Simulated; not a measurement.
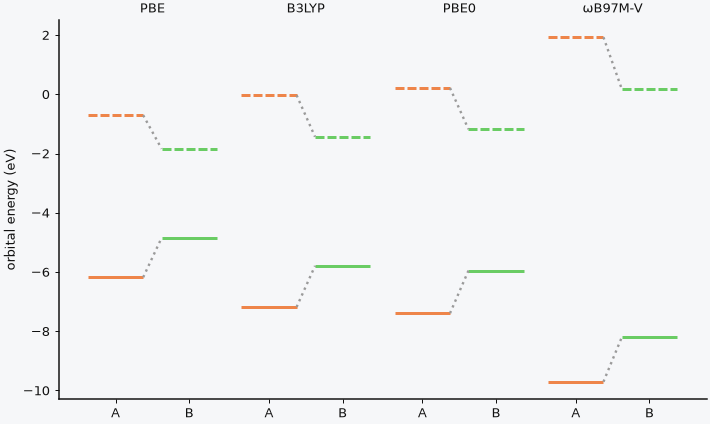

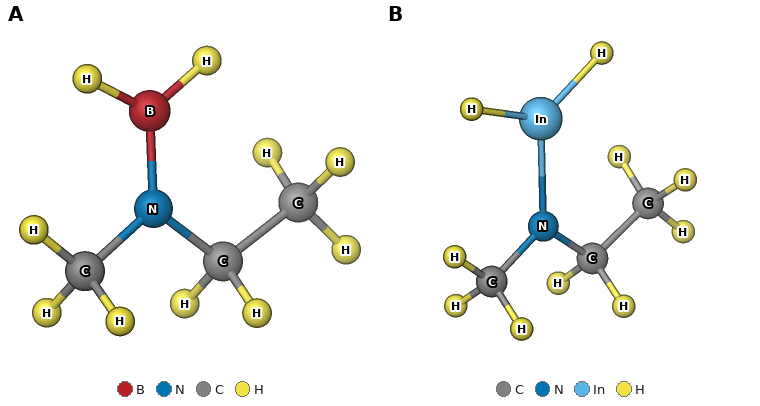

One change: A, C₃H₁₀BN (SMILES BN(C)CC), becomes B, C₃H₁₀InN (SMILES CC[N](C)[InH2]). BH₂ on N is replaced by InH₂. HOMO (solid) and LUMO (dashed) computed in def2-TZVPP at PBE0-D4/def2-TZVP geometries, both minima by their frequencies, gas phase. Empty levels above zero depend strongly on the basis.

What does the change do to HOMO and LUMO?

Answer. PBE: the HOMO rises by 1.33 eV, the LUMO falls by 1.13 eV, and the separation goes from 5.47 to 3.01 eV. B3LYP: the HOMO rises by 1.39 eV, the LUMO falls by 1.40 eV, and the separation goes from 7.15 to 4.36 eV. PBE0: the HOMO rises by 1.44 eV, the LUMO falls by 1.39 eV, and the separation goes from 7.60 to 4.78 eV. ωB97M-V: the HOMO rises by 1.51 eV, the LUMO falls by 1.75 eV, and the separation goes from 11.63 to 8.37 eV.

Do the functionals agree on the effect?

Answer. They agree on the direction for both levels; the HOMO shift lies between 1.33 and 1.51 eV and the LUMO shift between −1.75 and −1.13 eV, while the separations themselves differ by up to 6.2 eV between functionals.

Note: core potentials past krypton; spin-orbit coupling is left out, and with In it can shift these values; one conformer of each flexible molecule.
